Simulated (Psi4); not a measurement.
**HI (hydrogen iodide): methods side by side**

HI has 2 atoms, charge 0, and is taken as a singlet. SMILES: `I`. Geometry: optimised at PBE0/def2-TZVP.

```xyz
2

I    -0.6820    0.2524   -0.3436
H     0.7152   -0.1908    0.3220
```

Quantity: the dipole moment, in D. The values are calculated.

Measured value to compare with: NIST CCCBDB gives the dipole moment of the gas as 0.45 D.

| level | kind | program | value (D) | computed − measured | CPU time |
| --- | --- | --- | --- | --- | --- |
| PBE-D4/def2-TZVPP (density fitting, core potential) | GGA | Psi4 | 0.46 | +0.01 | 17 s |
| r2SCAN-D4/def2-TZVPP (density fitting, core potential) | meta-GGA | Psi4 | 0.51 | +0.06 | 34 s |
| B3LYP-D4/def2-TZVPP (density fitting, core potential) | global hybrid | Psi4 | 0.45 | 0.00 | 16 s |
| PBE0-D4/def2-TZVPP (density fitting, core potential) | global hybrid | Psi4 | 0.50 | +0.05 | 16 s |
| wB97M-V/def2-TZVPP (density fitting, core potential) | range-separated hybrid | Psi4 | 0.47 | +0.02 | 39 s |

Nearest: B3LYP-D4/def2-TZVPP (density fitting, core potential) (0.00 D); farthest: r2SCAN-D4/def2-TZVPP (density fitting, core potential) (+0.06 D). The measured dipole is a vibrational average, so differences of a few hundredths of a debye mean little. Computed less measured by kind, in D (def2-TZVPP rows): GGA +0.01; meta-GGA +0.06; global hybrid +0.00 to +0.05; range-separated hybrid +0.02. Magnitudes only. Times are those of the runs behind each value, whatever else they computed, on shared processors: orders of magnitude only.

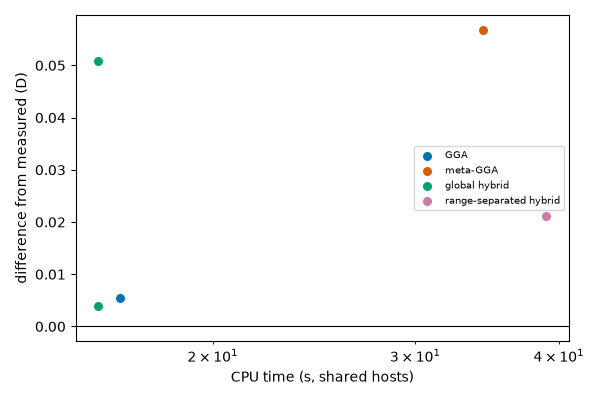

Difference from the measured value against processor time, one point a level.

Hardware used for the timed runs behind this: 2 threads of Intel Xeon at 2.5 GHz (Skylake/Cascade Lake). The hosts were shared with other jobs.
